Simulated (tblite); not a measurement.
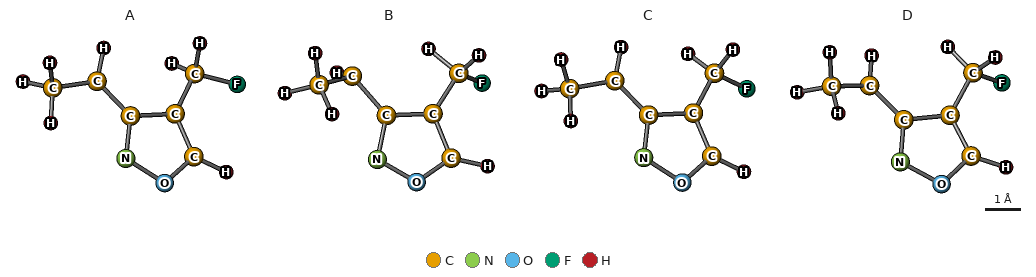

4 geometries from one relaxation of C₆H₇FNO (multiplicity 2), in shuffled order. The picture is a ball-and-stick view, seen at a tilt.

All numbers below come from GFN2-xTB geometry optimisation, gas phase (tblite 0.8.0). 

**Order the frames from highest to lowest energy.**

B, D, C, A. They are steps 0, 23, 68, 101, at +160.3 kJ/mol, +16.0 kJ/mol, +1.53 kJ/mol relative to the last. The atom that moves furthest after the best rigid fit is an H atom (1.34 Å). Largest moves by element: H 1.34 Å, F 0.55 Å, N 0.44 Å, C 0.40 Å, O 0.26 Å. Among the contacts that change: C–C 1.493 → 1.386 Å, C–H 1.187 → 1.098 Å, C–C 1.377 → 1.449 Å, C–O 1.281 → 1.341 Å. Among the angles between lasting bonds that change: C–C–C 106.4° → 122.7°, O–C–H 133.3° → 117.5°, C–C–H 121.6° → 132.3°. Among other motions, torsion angles change about C–C by about 45°. After 101 geometry steps the energy has fallen by 160.3 kJ/mol. Cost: 0.83 s on 1 thread of Intel(R) Xeon(R) Processor @ 2.70GHz, with other jobs on the host.
